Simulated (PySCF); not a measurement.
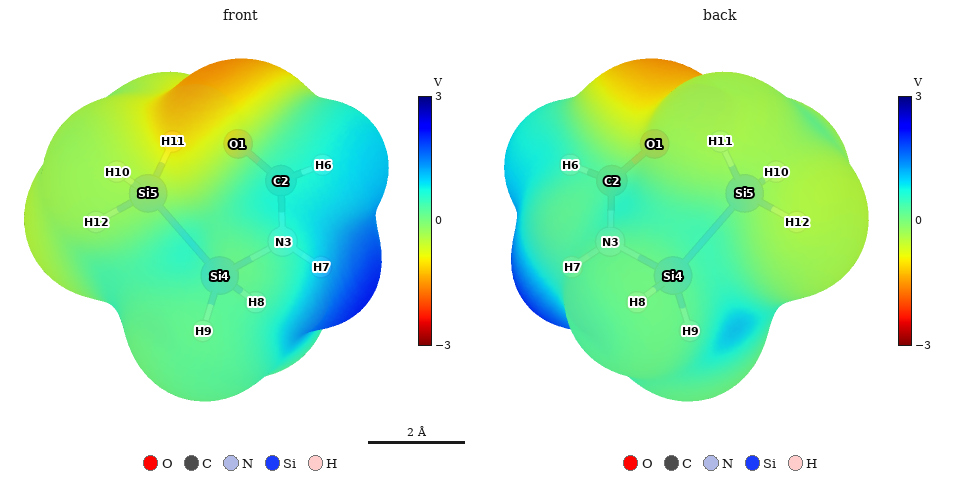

CH₇NOSi₂. The molecular electrostatic potential painted on the density surface at 0.001 e/bohr³, seen from the front and from behind; the colour scale runs from red (negative) to blue (positive).

Geometry: GFN2-xTB.

The calculation used PySCF, wB97X-D/def2-SVPD, SCF density, gas phase.

```xyz
12

O     0.6484    1.5395   -0.5853
C     1.5571    0.7637   -0.3763
N     1.4013   -0.4799    0.0735
Si   -0.2174   -1.1385    0.4206
Si   -1.6797    0.5715   -0.0946
H     2.6053    1.0636   -0.5575
H     2.2388   -1.0234    0.2048
H    -0.1912   -2.3719   -0.3817
H    -0.0422   -1.5855    1.8115
H    -1.5755    1.7330    0.7835
H    -1.7178    0.9149   -1.5132
H    -3.0260    0.0122    0.1889
```

**Describe the electrostatic potential map.**

The most negative region (about −1.5 V) lies over O1, the most positive (about +2.0 V) over H7. O1 is a likely acceptor of a hydrogen bond.

**What dipole moment does the calculation give?**

Its dipole moment is 3.50 D.

The TDDFT wB97X-D/def2-SVPD run behind this (12 atoms in its input) took 50 s of wall time on one thread of Arm Neoverse N1, with a peak memory of 0.78 GiB. The host was shared with other jobs, which can slow a run.
